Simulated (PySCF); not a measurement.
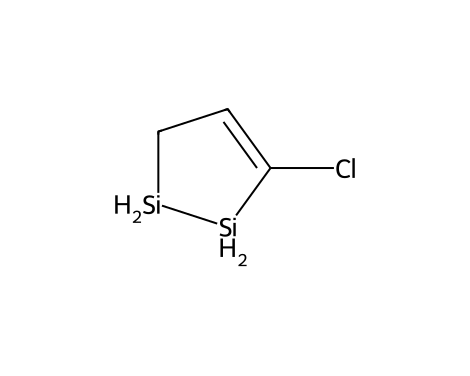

Skeletal drawing of a molecule.

Question: Give its SMILES.

Answer: ClC1=CC[SiH2][SiH2]1

Question: What is the molecular formula?

Answer: C3H7ClSi2.

Question: An optimisation with PBE0-D3(BJ)/def2-SVP gave a structure of which point group?

Answer: Cs.

More results for the same structure follow; atom numbers are the same in all pictures, views and colours differ. The geometry was computed by an optimisation with PBE0-D3(BJ)/def2-SVP. No frequency run is at hand to confirm it as a minimum.

### Core levels

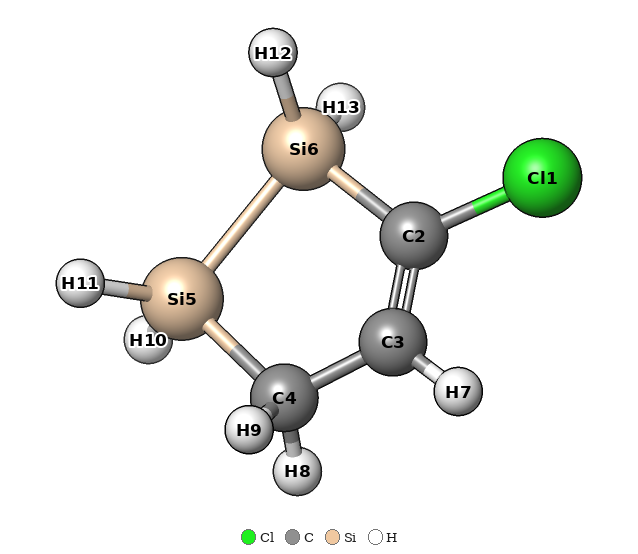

No frequency run is at hand to confirm it as a minimum. Level of theory: delta-SCF UKS SCAN, def2-TZVP on the ionised atom, pcseg-1 elsewhere, spin-free X2C (PySCF 2.14.0).

Give the core-electron binding energies (to vacuum; p and d levels without spin–orbit splitting) of Cl1 1s, Cl1 2p, C2 1s, C3 1s, C4 1s, Si5 1s, Si5 2p, Si6 1s, Si6 2p.

| atom | level | binding energy (eV) |
| --- | --- | --- |
| Cl1 | 1s | 2832.6 |
| Cl1 | 2p | 206.9 |
| C2 | 1s | 291.6 |
| C3 | 1s | 291.0 |
| C4 | 1s | 291.0 |
| Si5 | 1s | 1850.0 |
| Si5 | 2p | 106.9 |
| Si6 | 1s | 1850.0 |
| Si6 | 2p | 106.9 |

### Electronic properties

No frequency run is at hand to confirm it as a minimum. Method: PBE/pcSseg-1, gas phase (PySCF 2.14.0).

What does the calculation give?

- dipole moment: 1.95 D
- HOMO energy (Kohn–Sham orbital): −6.14 eV
- LUMO energy (Kohn–Sham orbital): −1.56 eV
- HOMO–LUMO gap: 4.58 eV

### NMR shielding

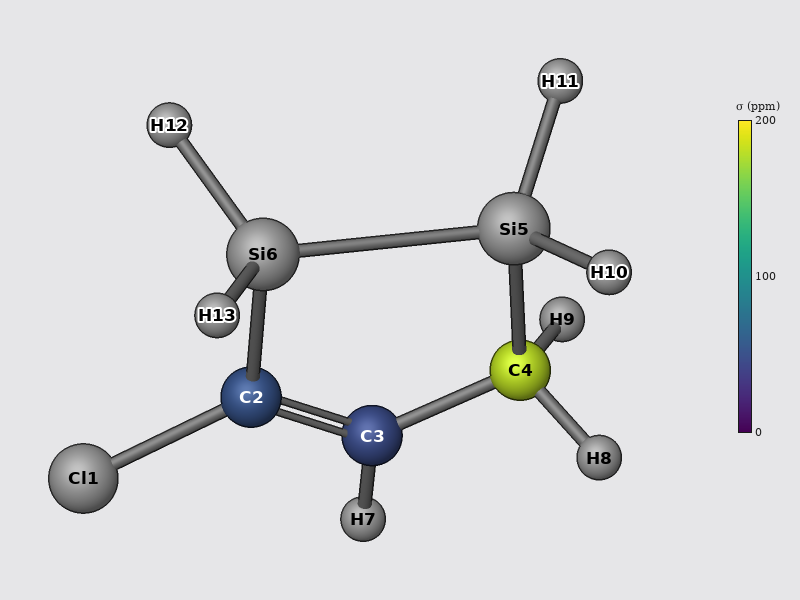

Atoms are coloured by their isotropic NMR shieldings (C only, the others grey). No frequency run is at hand to confirm it as a minimum. Method: GIAO PBE0/aug-cc-pVDZ NMR shielding, non-relativistic, gas phase (PySCF 2.14.0).

List the isotropic NMR shieldings of the C atoms.

```json
{"atom": "C2", "σ (ppm)": "52.5"}
{"atom": "C3", "σ (ppm)": "47.4"}
{"atom": "C4", "σ (ppm)": "180.3"}
```

Run times: 4 timed runs behind this (inputs of 13 atoms) needed 16 to 38 s of wall time each, on one thread of Intel Xeon 6975P-C. For example: PBE/pcSseg-1 NMR shielding, 16 s; PBE0/aug-cc-pVDZ NMR shielding, 21 s; PBE0-D3(BJ)/def2-SVP geometry optimisation, 24 s. The times give a sense of scale, and aren't a controlled comparison. The hosts were shared with other jobs.
